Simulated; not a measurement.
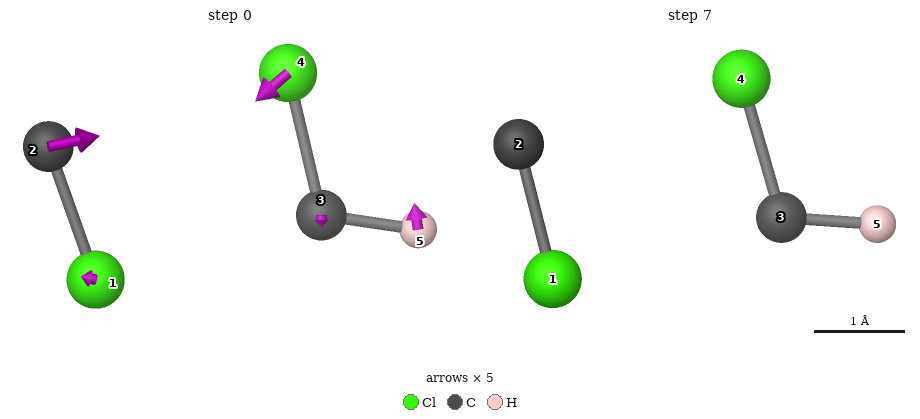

The structure of C$_{2}$HCl$_{2}$ (charge +1) before (left) and after (right) a relaxation, at one scale. The purple arrows give the displacements, magnified 5 times.

A ball-and-stick model, seen at a tilt.



All numbers below come from RKS PBE0-D4/def2-TZVP.

Input
```yaml
crystal:
  periodic: [false, false, false]
  atoms:
    - {symbol: Cl, position_ang: [0.085261, -1.225931, 1.412109]}
    - {symbol: C, position_ang: [-1.400947, -1.415474, 0.901214]}
    - {symbol: C, position_ang: [0.716495, 0.653617, -0.381716]}
    - {symbol: Cl, position_ang: [-0.775678, 0.586594, -1.035071]}
    - {symbol: H, position_ang: [1.374879, 1.401204, -0.896536]}
basis:
  gaussian: {orbitals: def2-TZVP}
total_charge: 1
hamiltonian: {xc: pbe0, dispersion: d4}
relax: {f_tol: 0.005, max_steps: 200}
```

Command:
```bash
dft run in.yaml --threads 2 --pin off --events-out ev --progress --plain --max-ram 4352MiB
```

**Describe what moved and what it gained.**

The largest move after the best rigid fit is that of C2, 0.12 Å. By element the largest moves are C 0.12 Å, Cl 0.10 Å, H 0.06 Å. Near-neighbour distances that change, for instance: C2–Cl4 2.855 → 2.645 Å, Cl1–Cl4 3.165 → 3.085 Å, Cl1–C2 1.583 → 1.552 Å, C3–H5 1.121 → 1.102 Å. After 5 accepted moves (7 points after the start) the energy has fallen by 1.13 kcal/mol. Largest force component: 1.4 eV/Å at the start, 0.0026 eV/Å at the end. The line search rejected the trial steps at points 3, 6 of the run, counted from 0.

Limits of the set-up: the start holds two separate molecules, 2.7 Å apart at their closest, whose relative position is a soft coordinate.

Timing: the PBE0-D4/def2-TZVP run behind this (5 atoms in its input) took 21 s of wall time on 2 threads of Arm Neoverse V1. The host was shared with other jobs. The program was a development build.
